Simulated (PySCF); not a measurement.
# BrClGaH: NMR shifts at several levels of theory, part 2 of 2

PySCF 2.14.0. Atoms count from 0. Earlier steps stand in the parts before.

**7. Nuclear shieldings: OPBE/pcSseg-2**

The job: settings as JSON, then the geometry in Å.

```
{"job": {"kind": "nmr", "xc": "OPBE", "basis": "pcSseg-2", "pop": false}, "charge": 0, "multiplicity": 1}
Cl    -1.563330    -1.340613     0.004015
Ga    -0.051685     0.167976     0.002815
Br     2.085641    -0.601406    -0.000341
H     -0.412449     1.673223     0.006005
```

Method: GIAO OPBE/pcSseg-2 NMR shielding, non-relativistic, gas phase.

Standard output:

```text
coarse grid: 23536 points
cycle   1  E = -4961.1875706332  dE = -1.622e+00  |g| = 1.420e+00  |ddm| = 1.875e+00
cycle   2  E = -4960.9280300869  dE =  2.595e-01  |g| = 1.939e+00  |ddm| = 1.252e+00
cycle   3  E = -4961.2712928000  dE = -3.433e-01  |g| = 4.362e-01  |ddm| = 1.031e+00
cycle   4  E = -4961.2943787892  dE = -2.309e-02  |g| = 1.059e-01  |ddm| = 2.750e-01
cycle   5  E = -4961.2956306339  dE = -1.252e-03  |g| = 2.489e-02  |ddm| = 7.348e-02
cycle   6  E = -4961.2957853231  dE = -1.547e-04  |g| = 7.172e-03  |ddm| = 3.025e-02
cycle   7  E = -4961.2958005563  dE = -1.523e-05  |g| = 3.219e-03  |ddm| = 9.379e-03
cycle   8  E = -4961.2958031602  dE = -2.604e-06  |g| = 2.904e-04  |ddm| = 2.821e-03
final grid: 43488 points
cycle   9  E = -4961.2957610777  dE = -2.059e-07  |g| = 4.564e-04  |ddm| = 1.590e-03
cycle  10  E = -4961.2957609751  dE =  1.026e-07  |g| = 8.830e-04  |ddm| = 9.878e-04
cycle  11  E = -4961.2957611270  dE = -1.518e-07  |g| = 8.720e-05  |ddm| = 5.814e-04
cycle  12  E = -4961.2957611283  dE = -1.316e-09  |g| = 2.431e-05  |ddm| = 8.112e-05
cycle  13  E = -4961.2957611284  dE = -1.310e-10  |g| = 7.644e-06  |ddm| = 1.970e-05
converged SCF energy = -4961.2957611284

GIAO shielding tensors (ppm)
atom      isotropic    diamagn.    paramagn.     s11        s22        s33       span
  0 Cl     812.653    1147.944    -335.291    600.323    876.905    960.731    360.407
  1 Ga    1317.889    2638.492   -1320.603   1181.781   1332.034   1439.851    258.071
  2 Br    2408.142    3125.840    -717.698   1960.739   2478.952   2784.737    823.998
  3 H       24.817      26.651      -1.833     17.744     19.224     37.485     19.741
```

Run time: 16 s. Hardware: 1 thread of Arm Neoverse V2, shared host; peak memory 0.82 GiB.

Key values: δ Cl0 132, Ga1 377, Br2 181, H3 6.38 ppm.

**8. Shielding tensors: KT2/pcSseg-2**

The job: settings as JSON, then the geometry in Å.

```
{"job": {"kind": "nmr", "xc": "KT2", "basis": "pcSseg-2", "pop": false}, "charge": 0, "multiplicity": 1}
Cl    -1.563330    -1.340613     0.004015
Ga    -0.051685     0.167976     0.002815
Br     2.085641    -0.601406    -0.000341
H     -0.412449     1.673223     0.006005
```

Method: GIAO KT2/pcSseg-2 NMR shielding, non-relativistic, gas phase.

Standard output:

```text
coarse grid: 23536 points
cycle   1  E = -4981.2811121797  dE = -1.570e+00  |g| = 9.912e-01  |ddm| = 1.750e+00
cycle   2  E = -4981.0574054424  dE =  2.237e-01  |g| = 1.452e+00  |ddm| = 1.163e+00
cycle   3  E = -4981.3296876284  dE = -2.723e-01  |g| = 3.386e-01  |ddm| = 9.844e-01
cycle   4  E = -4981.3487211948  dE = -1.903e-02  |g| = 7.433e-02  |ddm| = 2.606e-01
cycle   5  E = -4981.3495707203  dE = -8.495e-04  |g| = 2.088e-02  |ddm| = 6.128e-02
cycle   6  E = -4981.3496717757  dE = -1.011e-04  |g| = 6.494e-03  |ddm| = 2.422e-02
cycle   7  E = -4981.3496836592  dE = -1.188e-05  |g| = 3.365e-03  |ddm| = 8.659e-03
cycle   8  E = -4981.3496863966  dE = -2.737e-06  |g| = 2.484e-04  |ddm| = 2.955e-03
final grid: 43488 points
cycle   9  E = -4981.3496900761  dE = -2.798e-07  |g| = 2.938e-04  |ddm| = 1.630e-03
cycle  10  E = -4981.3496900609  dE =  1.512e-08  |g| = 3.567e-04  |ddm| = 5.738e-04
cycle  11  E = -4981.3496900924  dE = -3.150e-08  |g| = 1.162e-04  |ddm| = 3.697e-04
cycle  12  E = -4981.3496900944  dE = -1.925e-09  |g| = 1.710e-05  |ddm| = 6.828e-05
cycle  13  E = -4981.3496900944  dE = -3.092e-11  |g| = 6.193e-06  |ddm| = 1.549e-05
converged SCF energy = -4981.3496900944

GIAO shielding tensors (ppm)
atom      isotropic    diamagn.    paramagn.     s11        s22        s33       span
  0 Cl     753.934    1149.600    -395.666    505.008    842.168    914.625    409.617
  1 Ga    1287.809    2642.976   -1355.167   1186.104   1282.800   1394.524    208.419
  2 Br    2284.894    3128.745    -843.850   1759.993   2394.587   2700.103    940.110
  3 H       24.406      26.426      -2.020     17.393     18.816     37.010     19.618
```

Run time: 16 s. Hardware: 1 thread of Arm Neoverse V2, shared host; peak memory 0.82 GiB.

This run: δ Cl0 189, Ga1 432, Br2 304, H3 6.77 ppm.

**9. Shielding tensors: KT3/pcSseg-2**

The job: settings as JSON, then the geometry in Å.

```
{"job": {"kind": "nmr", "xc": "KT3", "basis": "pcSseg-2", "pop": false}, "charge": 0, "multiplicity": 1}
Cl    -1.563330    -1.340613     0.004015
Ga    -0.051685     0.167976     0.002815
Br     2.085641    -0.601406    -0.000341
H     -0.412449     1.673223     0.006005
```

With the program's defaults for keys left out, this is: GIAO KT3/pcSseg-2 NMR shielding, non-relativistic, gas phase.

Standard output:

```text
coarse grid: 23536 points
cycle   1  E = -4979.8276552420  dE = -1.587e+00  |g| = 9.431e-01  |ddm| = 1.783e+00
cycle   2  E = -4979.6277588002  dE =  1.999e-01  |g| = 1.334e+00  |ddm| = 1.179e+00
cycle   3  E = -4979.8787910604  dE = -2.510e-01  |g| = 3.298e-01  |ddm| = 9.597e-01
cycle   4  E = -4979.8959368301  dE = -1.715e-02  |g| = 5.450e-02  |ddm| = 2.247e-01
cycle   5  E = -4979.8963676210  dE = -4.308e-04  |g| = 1.548e-02  |ddm| = 4.507e-02
cycle   6  E = -4979.8964186609  dE = -5.104e-05  |g| = 6.370e-03  |ddm| = 1.961e-02
cycle   7  E = -4979.8964308923  dE = -1.223e-05  |g| = 2.563e-03  |ddm| = 7.916e-03
cycle   8  E = -4979.8964323623  dE = -1.470e-06  |g| = 2.365e-04  |ddm| = 2.217e-03
final grid: 43488 points
cycle   9  E = -4979.8964267694  dE = -2.573e-07  |g| = 3.724e-04  |ddm| = 1.560e-03
cycle  10  E = -4979.8964267039  dE =  6.546e-08  |g| = 6.298e-04  |ddm| = 7.795e-04
cycle  11  E = -4979.8964267983  dE = -9.441e-08  |g| = 1.059e-04  |ddm| = 5.189e-04
cycle  12  E = -4979.8964267992  dE = -8.640e-10  |g| = 2.469e-05  |ddm| = 3.815e-05
converged SCF energy = -4979.8964267992

GIAO shielding tensors (ppm)
atom      isotropic    diamagn.    paramagn.     s11        s22        s33       span
  0 Cl     792.297    1149.747    -357.450    569.541    858.944    948.405    378.864
  1 Ga    1335.995    2641.907   -1305.912   1215.629   1341.893   1450.463    234.835
  2 Br    2360.171    3129.419    -769.248   1888.235   2432.679   2759.598    871.363
  3 H       25.002      26.855      -1.853     17.951     19.457     37.598     19.647
```

Run time: 15 s. Hardware: 1 thread of Arm Neoverse V2, shared host; peak memory 0.82 GiB.

Key values: δ Cl0 145, Ga1 383, Br2 210, H3 6.35 ppm.

**10. Shielding tensors: B97-D/pcSseg-2**

The job: settings as JSON, then the geometry in Å.

```
{"job": {"kind": "nmr", "xc": "B97-D", "basis": "pcSseg-2", "pop": false}, "charge": 0, "multiplicity": 1}
Cl    -1.563330    -1.340613     0.004015
Ga    -0.051685     0.167976     0.002815
Br     2.085641    -0.601406    -0.000341
H     -0.412449     1.673223     0.006005
```

Level: GIAO B97-D/pcSseg-2 NMR shielding, non-relativistic, gas phase.

Standard output:

```text
coarse grid: 23536 points
cycle   1  E = -4962.2410724246  dE = -1.590e+00  |g| = 1.304e+00  |ddm| = 1.813e+00
cycle   2  E = -4961.9340067600  dE =  3.071e-01  |g| = 1.880e+00  |ddm| = 1.326e+00
cycle   3  E = -4962.3129193054  dE = -3.789e-01  |g| = 4.349e-01  |ddm| = 1.139e+00
cycle   4  E = -4962.3405279687  dE = -2.761e-02  |g| = 1.074e-01  |ddm| = 3.145e-01
cycle   5  E = -4962.3419597675  dE = -1.432e-03  |g| = 2.726e-02  |ddm| = 7.990e-02
cycle   6  E = -4962.3421305190  dE = -1.708e-04  |g| = 8.841e-03  |ddm| = 3.316e-02
cycle   7  E = -4962.3421531067  dE = -2.259e-05  |g| = 4.290e-03  |ddm| = 1.149e-02
cycle   8  E = -4962.3421575719  dE = -4.465e-06  |g| = 2.660e-04  |ddm| = 3.562e-03
final grid: 43488 points
cycle   9  E = -4962.3421020117  dE = -2.411e-07  |g| = 3.368e-04  |ddm| = 1.548e-03
cycle  10  E = -4962.3421019824  dE =  2.933e-08  |g| = 4.753e-04  |ddm| = 7.356e-04
cycle  11  E = -4962.3421020396  dE = -5.728e-08  |g| = 8.071e-05  |ddm| = 4.612e-04
cycle  12  E = -4962.3421020409  dE = -1.255e-09  |g| = 1.765e-05  |ddm| = 7.834e-05
cycle  13  E = -4962.3421020409  dE = -5.184e-11  |g| = 3.307e-06  |ddm| = 1.445e-05
converged SCF energy = -4962.3421020409

GIAO shielding tensors (ppm)
atom      isotropic    diamagn.    paramagn.     s11        s22        s33       span
  0 Cl     753.198    1148.920    -395.723    507.256    827.798    924.539    417.282
  1 Ga    1260.986    2640.200   -1379.214   1156.216   1257.210   1369.533    213.317
  2 Br    2269.797    3126.862    -857.065   1743.107   2351.406   2714.878    971.771
  3 H       24.642      26.575      -1.932     17.626     19.042     37.258     19.632
```

Run time: 16 s. Hardware: 1 thread of Arm Neoverse V2, shared host; peak memory 0.82 GiB.

Key values: δ Cl0 173, Ga1 419, Br2 266, H3 6.75 ppm.

**11. NMR shieldings: B3LYP/pcSseg-2**

The job: settings as JSON, then the geometry in Å.

```
{"job": {"kind": "nmr", "xc": "B3LYP", "basis": "pcSseg-2", "pop": false}, "charge": 0, "multiplicity": 1}
Cl    -1.563330    -1.340613     0.004015
Ga    -0.051685     0.167976     0.002815
Br     2.085641    -0.601406    -0.000341
H     -0.412449     1.673223     0.006005
```

With the program's defaults for keys left out, this is: GIAO B3LYP/pcSseg-2 NMR shielding, non-relativistic, gas phase.

Standard output:

```text
coarse grid: 23536 points
cycle   1  E = -4960.0029803207  dE = -1.600e+00  |g| = 1.566e+00  |ddm| = 1.782e+00
cycle   2  E = -4959.8161792768  dE =  1.868e-01  |g| = 1.956e+00  |ddm| = 1.148e+00
cycle   3  E = -4960.1205764806  dE = -3.044e-01  |g| = 3.518e-01  |ddm| = 8.465e-01
cycle   4  E = -4960.1316563338  dE = -1.108e-02  |g| = 7.946e-02  |ddm| = 1.582e-01
cycle   5  E = -4960.1320084587  dE = -3.521e-04  |g| = 1.314e-02  |ddm| = 3.358e-02
cycle   6  E = -4960.1320402726  dE = -3.181e-05  |g| = 3.926e-03  |ddm| = 1.498e-02
cycle   7  E = -4960.1320446428  dE = -4.370e-06  |g| = 9.632e-04  |ddm| = 4.233e-03
final grid: 43488 points
cycle   8  E = -4960.1320205213  dE =  5.481e-09  |g| = 1.256e-03  |ddm| = 2.244e-03
cycle   9  E = -4960.1320202095  dE =  3.118e-07  |g| = 1.719e-03  |ddm| = 2.458e-03
cycle  10  E = -4960.1320209005  dE = -6.910e-07  |g| = 2.364e-04  |ddm| = 1.401e-03
cycle  11  E = -4960.1320209048  dE = -4.307e-09  |g| = 2.147e-05  |ddm| = 7.712e-05
cycle  12  E = -4960.1320209049  dE = -7.731e-11  |g| = 6.444e-06  |ddm| = 1.826e-05
converged SCF energy = -4960.1320209049

GIAO shielding tensors (ppm)
atom      isotropic    diamagn.    paramagn.     s11        s22        s33       span
  0 Cl     775.097    1148.258    -373.160    532.060    858.041    935.192    403.132
  1 Ga    1269.584    2637.768   -1368.184   1173.162   1256.312   1379.279    206.117
  2 Br    2331.937    3124.534    -792.597   1820.720   2430.365   2744.725    924.006
  3 H       24.829      26.525      -1.696     17.762     19.243     37.482     19.719
```

It took 13 s on 1 thread of Arm Neoverse V2, shared host; peak memory 0.98 GiB.

In short: δ Cl0 152, Ga1 425, Br2 221, H3 6.56 ppm.

**12. Comparing the runs: NMR shifts**

Shifts (ppm), with basis size and wall time:

```
           run    H3  Cl0  Ga1  Br2  functions   time
   HF/pcSseg-2  5.53   10  304  -56        183  9.7 s
  LDA/pcSseg-2  7.28  247  508  420        183   14 s
  PBE/pcSseg-2  6.82  191  446  301        183   16 s
 BLYP/pcSseg-2  6.88  201  452  317        183   16 s
 BP86/pcSseg-2  6.93  197  448  311        183   16 s
 OPBE/pcSseg-2  6.38  132  377  181        183   16 s
  KT2/pcSseg-2  6.77  189  432  304        183   16 s
  KT3/pcSseg-2  6.35  145  383  210        183   15 s
B97-D/pcSseg-2  6.75  173  419  266        183   16 s
B3LYP/pcSseg-2  6.56  152  425  221        183   13 s
```

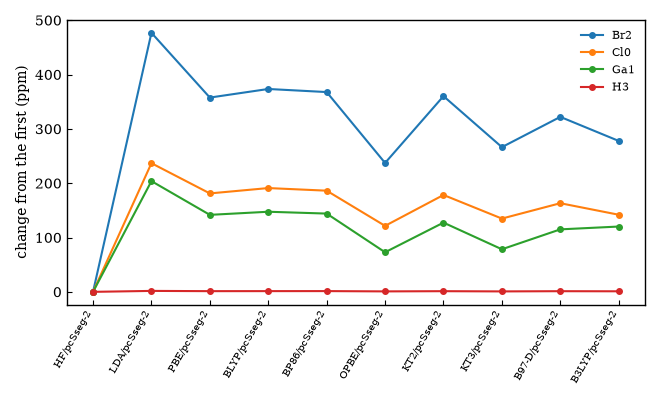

How the tabulated atoms move from run to run.

**13. Results**

What follows sums up all 2 parts.

| quantity | value |
| --- | --- |
| 1H shifts against TMS (HF/pcSseg-2) | 5.53 ppm |
| 35Cl shifts against HCl (HF/pcSseg-2) | 10 ppm |
| 71Ga shifts against GaH4- (HF/pcSseg-2) | 304 ppm |
| 79Br shifts against HBr (HF/pcSseg-2) | -56 ppm |
| range of the shift of Br2 | -56 to 420 ppm |

**Reading.** Single values in the summary come from the first sound run of each kind (HF/pcSseg-2), which need not be the best level. At HF/pcSseg-2: The widest tensor belongs to Br2: span 557 ppm, with a paramagnetic part of -445 ppm. In ppm, Br2 moves most: its shift spreads over 477 ppm, from -56 (HF/pcSseg-2) to 420 (LDA/pcSseg-2). Spin-orbit coupling is left out, which matters for shieldings and couplings at and beside the heavy atoms.
